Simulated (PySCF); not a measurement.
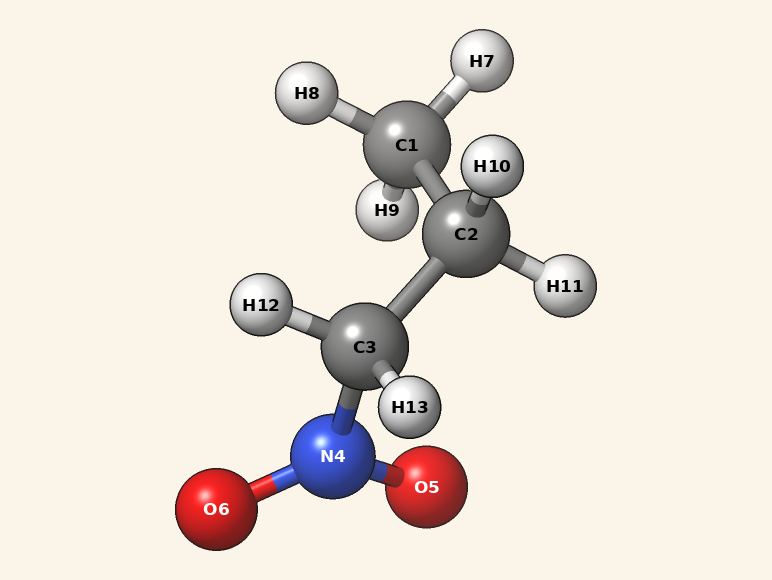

Computed geometry: PBE0-D3(BJ)/def2-SVP optimisation. No frequency run is at hand to confirm it as a minimum. Electric field gradients from the ground-state density, PBE0/STO-3G (PySCF 2.14.0), non-relativistic apart from any core potentials.

Give the largest field-gradient component, the quadrupole coupling constant and the asymmetry for 14N at N4 (Q = 20.44 mb), 17O at O5 (Q = −25.6 mb), 17O at O6 (Q = −25.6 mb).

```
atom  V_zz (a.u.)  e²qQ/h (MHz)     η
  N4       −0.542         −2.60  0.61
  O5       −2.311         13.90  0.85
  O6       −2.325         13.98  0.84
```

Time and hardware: the PBE0/STO-3G NMR shielding run behind this (13 atoms in its input) took 2.8 s on one thread of Arm Neoverse V1, with a peak memory of 0.51 GiB. The host was shared with other jobs, which can slow a run.
